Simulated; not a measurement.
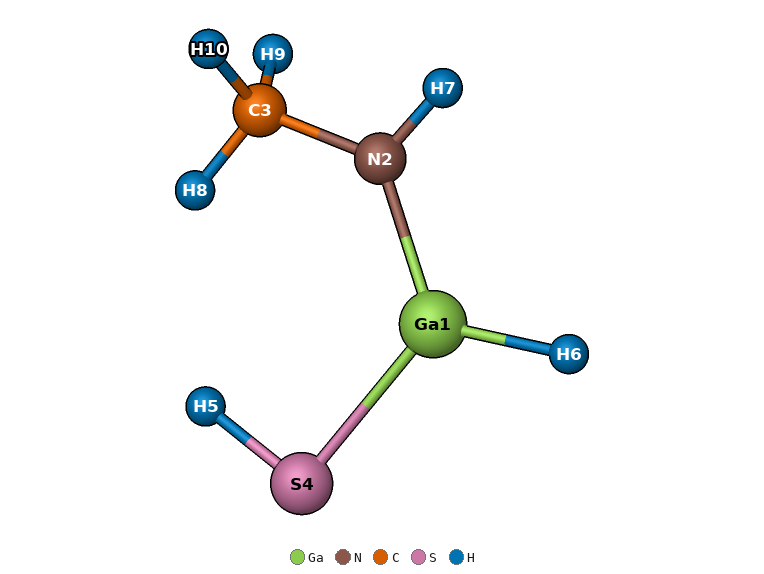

Harmonic vibrations computed with RKS PBE0-D4/def2-TZVP at a stationary point of the same level.

**How many imaginary frequencies does it have?**

A minimum: no imaginary frequency, and the lowest mode lies at 75 cm⁻¹.

**List the wavenumbers.**

24 modes: 75, 124, 131, 229, 289, 401, 435, 494, 573, 634, 705, 1091, 1136, 1161, 1403, 1456, 1478, 1511, 2030, 2715, 3007, 3052, 3107, 3622 cm⁻¹.

Run time: the PBE0-D4/def2-TZVP vibrational analysis behind this (10 atoms in its input) took 2.4 min on 4 threads of Arm Neoverse V1. The host was shared, and the program was a development build.
